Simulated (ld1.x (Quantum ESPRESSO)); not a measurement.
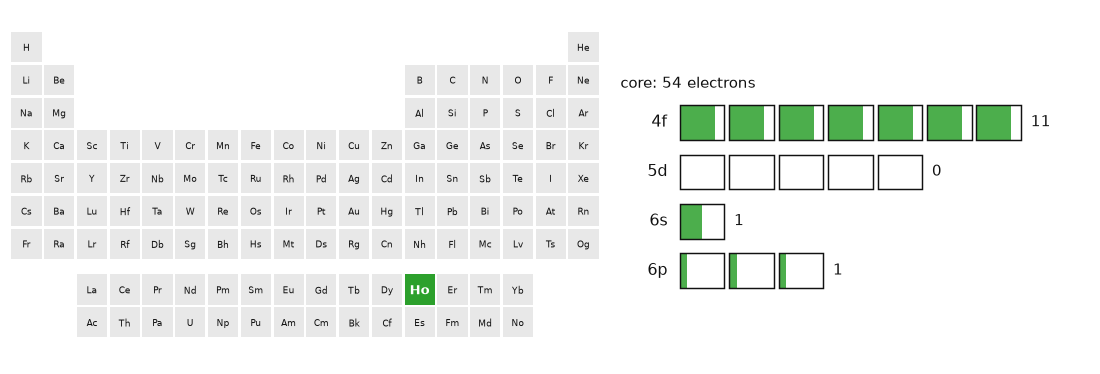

Left, the place of holmium in the periodic table; right, the valence shells of the reference configuration: a box for each of the 2l + 1 orbitals, shaded by the share of the shell that is filled, with the electron count at the right.

**Pseudopotential generation: Ho (part 1 of 2)**

- system: holmium (Ho, Z = 67), core [Xe], reference valence 4f11 5d0 6s1 6p1, valence charge 13.
- method: TM potential, PBE, scalar-relativistic, made with ld1.x (Quantum ESPRESSO) 7.5

Input:
```
 &input
   title='Ho', zed=67., rel=1, dft='PBE', iswitch=3,
   config='[Xe] 4f11 5d0 6s1 6p1',
   nld=4, rlderiv=4.45, eminld=-2.0, emaxld=5.0, deld=0.02
 /
 &inputp
   pseudotype=2, tm=.true., lloc=1,
   nlcc=.true.,
   file_pseudopw='Ho.UPF', file_wfcaegen='ae.wfc', file_wfcncgen='nc.wfc', file_beta='beta', file_chi='chi'
 /
4
6S  1  0   1.00   0.00  3.55  3.55  0.0
5D  3  2   0.00   0.00  2.55  2.55  0.0
4F  4  3  11.00   0.00  0.65  0.65  0.0
6P  2  1   1.00   0.00  4.10  4.10  0.0
 &test
   configts(1)='4f11 5d0 6s1 6p1'
 /
```

Input of the test run:
```
 &input
   title='Ho', zed=67., rel=1, dft='PBE', iswitch=2,
   config='[Xe] 4f11 5d0 6s1 6p1'
 /
 &test
   file_pseudo='Ho.UPF', nconf=8,
   configts(1)='4f11 5d0 6s1 6p1',
   configts(2)='4f11 5d0 6s2 6p0',
   configts(3)='4f11 5d0 6s1 6p0',
   configts(4)='4f11 5d0 6s0 6p0',
   configts(5)='4f11 5d0.5 6s1.5 6p0',
   configts(6)='4f10 5d1 6s2 6p0',
   configts(7)='4f11 5d1 6s0 6p0',
   configts(8)='4f10 5d1 6s1 6p0'
 /
```

Launched with:
```bash
ld1.x < Ho.in > Ho.out
```

Log:
```
     Program LD1 v.7.5
     --------------------------- All-electron run ----------------------------

     Ho
     scalar relativistic calculation

     atomic number is 67.00
     dft =PBE   lsd =0 sic =0 latt =0  beta=0.20 tr2=1.0E-14
     Exchange-correlation= PBE
                           (   1   4   3   4   0   0   0)
     mesh =1265 r(mesh) =  99.01857 a.u. xmin = -7.00 dx = 0.01250
     1 Ry =  13.60569312 eV, c = 137.03599908

     n l     nl                  e(Ry)          e(Ha)          e(eV)
     1 0     1S 1( 2.00)     -4079.3535     -2039.6768    -55502.4324
     2 0     2S 1( 2.00)      -682.4188      -341.2094     -9284.7807
     2 1     2P 1( 6.00)      -604.5203      -302.2602     -8224.9178
     3 0     3S 1( 2.00)      -152.4961       -76.2480     -2074.8145
     3 1     3P 1( 6.00)      -128.6960       -64.3480     -1750.9981
     4 0     4S 1( 2.00)       -30.2065       -15.1032      -410.9798
     4 1     4P 1( 6.00)       -22.3764       -11.1882      -304.4459
     3 2     3D 1(10.00)       -98.5209       -49.2604     -1340.4451
     5 0     5S 1( 2.00)        -3.8144        -1.9072       -51.8976
     5 1     5P 1( 6.00)        -2.0119        -1.0060       -27.3734
     4 2     4D 1(10.00)       -11.8048        -5.9024      -160.6132
     4 3     4F 1(11.00)        -0.3390        -0.1695        -4.6118
     5 2     5D 1( 0.00)        -0.1535        -0.0767        -2.0883
     6 0     6S 1( 1.00)        -0.3391        -0.1696        -4.6143
     6 1     6P 1( 1.00)        -0.1316        -0.0658        -1.7906

     final scf error:  4.2E-15 reached in  27 iterations

     Etot =  -25232.503211 Ry,  -12616.251605 Ha, -343305.695410 eV

     Ekin =   27291.842438 Ry,   13645.921219 Ha,  371324.432972 eV
     Encl =  -61832.956470 Ry,  -30916.478235 Ha, -841280.230617 eV
     Eh   =    9849.031745 Ry,    4924.515872 Ha,  134002.903481 eV
     Exc  =    -540.420924 Ry,    -270.210462 Ha,   -7352.801246 eV

     normalization and overlap integrals

     s(1S/1S) =  1.000000  <r> =   0.0207  <r2> =    0.0006  r(max) =   0.0132
     s(2S/2S) =  1.000000  <r> =   0.0881  <r2> =    0.0092  r(max) =   0.0749
     s(2P/2P) =  1.000000  <r> =   0.0781  <r2> =    0.0074  r(max) =   0.0605
     s(3S/3S) =  1.000000  <r> =   0.2298  <r2> =    0.0604  r(max) =   0.2113
     s(3P/3P) =  1.000000  <r> =   0.2289  <r2> =    0.0607  r(max) =   0.2086
     s(4S/4S) =  1.000000  <r> =   0.5188  <r2> =    0.3038  r(max) =   0.4821
     s(4P/4P) =  1.000000  <r> =   0.5501  <r2> =    0.3443  r(max) =   0.5068
     s(3D/3D) =  1.000000  <r> =   0.2079  <r2> =    0.0507  r(max) =   0.1687
     s(5S/5S) =  1.000000  <r> =   1.2766  <r2> =    1.8365  r(max) =   1.1420
     s(5P/5P) =  1.000000  <r> =   1.5182  <r2> =    2.6288  r(max) =   1.2941
     s(4D/4D) =  1.000000  <r> =   0.5965  <r2> =    0.4132  r(max) =   0.5261
     s(4F/4F) =  1.000000  <r> =   0.8523  <r2> =    1.0128  r(max) =   0.5261
     s(5D/5D) =  1.000000  <r> =   3.2155  <r2> =   13.1853  r(max) =   2.0295
     s(6S/6S) =  1.000000  <r> =   3.9678  <r2> =   17.9299  r(max) =   3.3461
     s(6P/6P) =  1.000000  <r> =   5.5977  <r2> =   35.9626  r(max) =   4.6312

     ------------------------ End of All-electron run ------------------------

     --------------------- Generating NC pseudopotential ---------------------

      Generating local pot.: lloc=1, matching radius rcloc =   4.1000

      Computing core charge for nlcc:

       r > 0.74 : true rho core
       r < 0.74 : rho core = a sin(br)/r    a=  52.18  b=   3.47

      Integrated core pseudo-charge :  22.69

      Wfc   6S  rcut= 3.562  Using Troullier-Martins method

      Wfc   5D  rcut= 2.574  Using Troullier-Martins method

      Wfc   4F  rcut= 0.651  Using Troullier-Martins method

     ------------------- End of pseudopotential generation -------------------

     --------------------------- All-electron run ----------------------------

     Ho
     scalar relativistic calculation

     atomic number is 67.00
     dft =PBE   lsd =0 sic =0 latt =0  beta=0.20 tr2=1.0E-14
     Exchange-correlation= PBE
                           (   1   4   3   4   0   0   0)
     mesh =1265 r(mesh) =  99.01857 a.u. xmin = -7.00 dx = 0.01250
     1 Ry =  13.60569312 eV, c = 137.03599908

     n l     nl                  e(Ry)          e(Ha)          e(eV)
     1 0     1S 1( 2.00)     -4079.3535     -2039.6768    -55502.4324
     2 0     2S 1( 2.00)      -682.4188      -341.2094     -9284.7807
     2 1     2P 1( 6.00)      -604.5203      -302.2602     -8224.9178
     3 0     3S 1( 2.00)      -152.4961       -76.2480     -2074.8145
     3 1     3P 1( 6.00)      -128.6960       -64.3480     -1750.9981
     4 0     4S 1( 2.00)       -30.2065       -15.1032      -410.9798
     4 1     4P 1( 6.00)       -22.3764       -11.1882      -304.4459
     3 2     3D 1(10.00)       -98.5209       -49.2604     -1340.4451
     5 0     5S 1( 2.00)        -3.8144        -1.9072       -51.8976
     5 1     5P 1( 6.00)        -2.0119        -1.0060       -27.3734
     4 2     4D 1(10.00)       -11.8048        -5.9024      -160.6132
     4 3     4F 1(11.00)        -0.3390        -0.1695        -4.6118
     5 2     5D 1( 0.00)        -0.1535        -0.0767        -2.0883
     6 0     6S 1( 1.00)        -0.3391        -0.1696        -4.6143
     6 1     6P 1( 1.00)        -0.1316        -0.0658        -1.7906

     final scf error:  4.2E-15 reached in  27 iterations

     Etot =  -25232.503211 Ry,  -12616.251605 Ha, -343305.695410 eV

     Ekin =   27291.842438 Ry,   13645.921219 Ha,  371324.432972 eV
     Encl =  -61832.956470 Ry,  -30916.478235 Ha, -841280.230617 eV
     Eh   =    9849.031745 Ry,    4924.515872 Ha,  134002.903481 eV
     Exc  =    -540.420924 Ry,    -270.210462 Ha,   -7352.801246 eV

     normalization and overlap integrals

     s(1S/1S) =  1.000000  <r> =   0.0207  <r2> =    0.0006  r(max) =   0.0132
     s(2S/2S) =  1.000000  <r> =   0.0881  <r2> =    0.0092  r(max) =   0.0749
     s(2P/2P) =  1.000000  <r> =   0.0781  <r2> =    0.0074  r(max) =   0.0605
     s(3S/3S) =  1.000000  <r> =   0.2298  <r2> =    0.0604  r(max) =   0.2113
     s(3P/3P) =  1.000000  <r> =   0.2289  <r2> =    0.0607  r(max) =   0.2086
     s(4S/4S) =  1.000000  <r> =   0.5188  <r2> =    0.3038  r(max) =   0.4821
     s(4P/4P) =  1.000000  <r> =   0.5501  <r2> =    0.3443  r(max) =   0.5068
     s(3D/3D) =  1.000000  <r> =   0.2079  <r2> =    0.0507  r(max) =   0.1687
     s(5S/5S) =  1.000000  <r> =   1.2766  <r2> =    1.8365  r(max) =   1.1420
     s(5P/5P) =  1.000000  <r> =   1.5182  <r2> =    2.6288  r(max) =   1.2941
     s(4D/4D) =  1.000000  <r> =   0.5965  <r2> =    0.4132  r(max) =   0.5261
     s(4F/4F) =  1.000000  <r> =   0.8523  <r2> =    1.0128  r(max) =   0.5261
     s(5D/5D) =  1.000000  <r> =   3.2155  <r2> =   13.1853  r(max) =   2.0295
     s(6S/6S) =  1.000000  <r> =   3.9678  <r2> =   17.9299  r(max) =   3.3461
     s(6P/6P) =  1.000000  <r> =   5.5977  <r2> =   35.9626  r(max) =   4.6312

     ------------------------ End of All-electron run ------------------------

     Computing logarithmic derivative in   4.43300

       Warning: n=4, l=3 expected 0 nodes, found 1
       Setting wfc to zero for this iteration
       (This warning will only be printed once per wavefunction)

     Computing logarithmic derivative in   4.43300
     Computing the partial wave expansion
     R is outside the sphere for l=    0 j= 0.00
       no projector for channel:   1
     R is outside the sphere for l=    2 j= 0.00
     R is outside the sphere for l=    3 j= 0.00

     ---------------------- Testing the pseudopotential ----------------------

     Ho
     scalar relativistic calculation

     atomic number is 67.00   valence charge is 13.00
     dft =PBE   lsd =0 sic =0 latt =0  beta=0.20 tr2=1.0E-14
     mesh =1265 r(mesh) =  99.01857 xmin = -7.00 dx = 0.01250

     n l     nl             e AE (Ry)        e PS (Ry)    De AE-PS (Ry)
     4 3     4F   1(11.00)       -0.33896       -0.33730       -0.00166
     3 2     5D   1( 0.00)       -0.15349       -0.15341       -0.00008
     1 0     6S   1( 1.00)       -0.33915       -0.33911       -0.00004
     2 1     6P   1( 1.00)       -0.13161       -0.13160       -0.00000

     eps = 5.0E-15  iter =125

     Etot =  -25232.503211 Ry,  -12616.251605 Ha, -343305.695410 eV
     Etotps =  -199.601798 Ry,     -99.800899 Ha,   -2715.720808 eV

     Ekin =     466.801002 Ry,     233.400501 Ha,    6351.151189 eV
     Encl =    -253.602991 Ry,    -126.801496 Ha,   -3450.444477 eV
     Ehrt =     146.576216 Ry,      73.288108 Ha,    1994.271008 eV
     Ecxc =     -87.612951 Ry,     -43.806475 Ha,   -1192.034922 eV
     (Ecc =     -51.242712 Ry,     -25.621356 Ha,    -697.192611 eV)
     Epseu=    -471.763074 Ry,    -235.881537 Ha,   -6418.663605 eV

     ---------------------- End of pseudopotential test ----------------------
```

Output of the test run (extracts):
```
     ---------------------- Testing the pseudopotential ----------------------

     Ho
     scalar relativistic calculation

     atomic number is 67.00   valence charge is 13.00
     dft =PBE   lsd =0 sic =0 latt =0  beta=0.20 tr2=1.0E-14
     mesh =1265 r(mesh) =  99.01857 xmin = -7.00 dx = 0.01250

     n l     nl             e AE (Ry)        e PS (Ry)    De AE-PS (Ry)
     4 3     4F   1(11.00)       -0.33896       -0.33730       -0.00166
     3 2     5D   1( 0.00)       -0.15349       -0.15341       -0.00008
     1 0     6S   1( 1.00)       -0.33915       -0.33911       -0.00004
     2 1     6P   1( 1.00)       -0.13161       -0.13160       -0.00000

     eps = 6.5E-15  iter = 52

     Etot =  -25232.503211 Ry,  -12616.251605 Ha, -343305.695409 eV
     Etotps =  -199.601800 Ry,     -99.800900 Ha,   -2715.720832 eV

     Ekin =     466.800804 Ry,     233.400402 Ha,    6351.148492 eV
     Encl =    -253.602990 Ry,    -126.801495 Ha,   -3450.444451 eV
     Ehrt =     146.576213 Ry,      73.288107 Ha,    1994.270979 eV
     Ecxc =     -87.612951 Ry,     -43.806475 Ha,   -1192.034919 eV
     (Ecc =     -51.242712 Ry,     -25.621356 Ha,    -697.192611 eV)
     Epseu=    -471.762877 Ry,    -235.881439 Ha,   -6418.660933 eV

     ---------------------- End of pseudopotential test ----------------------

     ---------------------- Testing the pseudopotential ----------------------

     Ho
     scalar relativistic calculation

     atomic number is 67.00   valence charge is 13.00
     dft =PBE   lsd =0 sic =0 latt =0  beta=0.20 tr2=1.0E-14
     mesh =1265 r(mesh) =  99.01857 xmin = -7.00 dx = 0.01250

     n l     nl             e AE (Ry)        e PS (Ry)    De AE-PS (Ry)
     4 3     4F   1(11.00)       -0.23094       -0.22647       -0.00447
     3 2     5D   1( 0.00)       -0.07655       -0.07499       -0.00156
     1 0     6S   1( 2.00)       -0.27842       -0.27812       -0.00030
     2 1     6P   1( 0.00)       -0.08425       -0.08492        0.00067

     eps = 2.1E-15  iter = 74

     Etot =  -25232.704068 Ry,  -12616.352034 Ha, -343308.428208 eV
     Etotps =  -199.802184 Ry,     -99.901092 Ha,   -2718.447200 eV
     dEtot_ae =      -0.200857 Ry
     dEtot_ps =      -0.200384 Ry,   Delta E=      -0.000473 Ry

     Ekin =     466.294492 Ry,     233.147246 Ha,    6344.259760 eV
     Encl =    -254.956086 Ry,    -127.478043 Ha,   -3468.854272 eV
     Ehrt =     147.924433 Ry,      73.962216 Ha,    2012.614434 eV
     Ecxc =     -87.695469 Ry,     -43.847735 Ha,   -1193.157645 eV
     (Ecc =     -51.242712 Ry,     -25.621356 Ha,    -697.192611 eV)
     Epseu=    -471.369552 Ry,    -235.684776 Ha,   -6413.309478 eV

     ---------------------- End of pseudopotential test ----------------------

     ---------------------- Testing the pseudopotential ----------------------

     Ho
     scalar relativistic calculation

     atomic number is 67.00   valence charge is 13.00
     dft =PBE   lsd =0 sic =0 latt =0  beta=0.20 tr2=1.0E-14
     mesh =1265 r(mesh) =  99.01857 xmin = -7.00 dx = 0.01250

     n l     nl             e AE (Ry)        e PS (Ry)    De AE-PS (Ry)
     4 3     4F   1(11.00)       -0.70925       -0.69985       -0.00940  !
     3 2     5D   1( 0.00)       -0.49731       -0.49516       -0.00215
     1 0     6S   1( 1.00)       -0.65789       -0.65746       -0.00043
     2 1     6P   1( 0.00)       -0.40079       -0.40098        0.00019

     eps = 4.6E-15  iter = 20

     Etot =  -25232.240386 Ry,  -12616.120193 Ha, -343302.119493 eV
     Etotps =  -199.338873 Ry,     -99.669436 Ha,   -2712.143531 eV
     dEtot_ae =       0.262825 Ry
     dEtot_ps =       0.262927 Ry,   Delta E=      -0.000102 Ry

     Ekin =     466.781965 Ry,     233.390982 Ha,    6350.892169 eV
     Encl =    -248.859834 Ry,    -124.429917 Ha,   -3385.910536 eV
     Ehrt =     142.076922 Ry,      71.038461 Ha,    1933.055003 eV
     Ecxc =     -87.423471 Ry,     -43.711735 Ha,   -1189.456918 eV
     (Ecc =     -51.242712 Ry,     -25.621356 Ha,    -697.192611 eV)
     Epseu=    -471.914455 Ry,    -235.957227 Ha,   -6420.723249 eV

     ---------------------- End of pseudopotential test ----------------------

     ---------------------- Testing the pseudopotential ----------------------

     Ho
     scalar relativistic calculation

     atomic number is 67.00   valence charge is 13.00
     dft =PBE   lsd =0 sic =0 latt =0  beta=0.20 tr2=1.0E-14
     mesh =1265 r(mesh) =  99.01857 xmin = -7.00 dx = 0.01250

     n l     nl             e AE (Ry)        e PS (Ry)    De AE-PS (Ry)
     4 3     4F   1(11.00)       -1.26996       -1.26678       -0.00318
     3 2     5D   1( 0.00)       -0.99377       -0.99699        0.00322
     1 0     6S   1( 0.00)       -1.08035       -1.08672        0.00638  !
     2 1     6P   1( 0.00)       -0.75086       -0.75642        0.00556  !

     eps = 1.9E-15  iter =111

     Etot =  -25231.372311 Ry,  -12615.686156 Ha, -343290.308738 eV
     Etotps =  -198.468907 Ry,     -99.234454 Ha,   -2700.307044 eV
     dEtot_ae =       1.130899 Ry
     dEtot_ps =       1.132892 Ry,   Delta E=      -0.001993 Ry

     Ekin =     467.526067 Ry,     233.763033 Ha,    6361.016189 eV
     Encl =    -241.701326 Ry,    -120.850663 Ha,   -3288.514074 eV
     Ehrt =     135.584180 Ry,      67.792090 Ha,    1844.716744 eV
     Ecxc =     -87.122139 Ry,     -43.561070 Ha,   -1185.357092 eV
     (Ecc =     -51.242712 Ry,     -25.621356 Ha,    -697.192611 eV)
     Epseu=    -472.755688 Ry,    -236.377844 Ha,   -6432.168812 eV

     ---------------------- End of pseudopotential test ----------------------
```

(Continued in part 2.) Outcome of the run: generated; 4f isn't converged at 400 Ry in the Bessel test; ld1.x warns of wrong node counts.

Time and hardware: the run behind this took 4.3 s on one thread (processor not recorded).
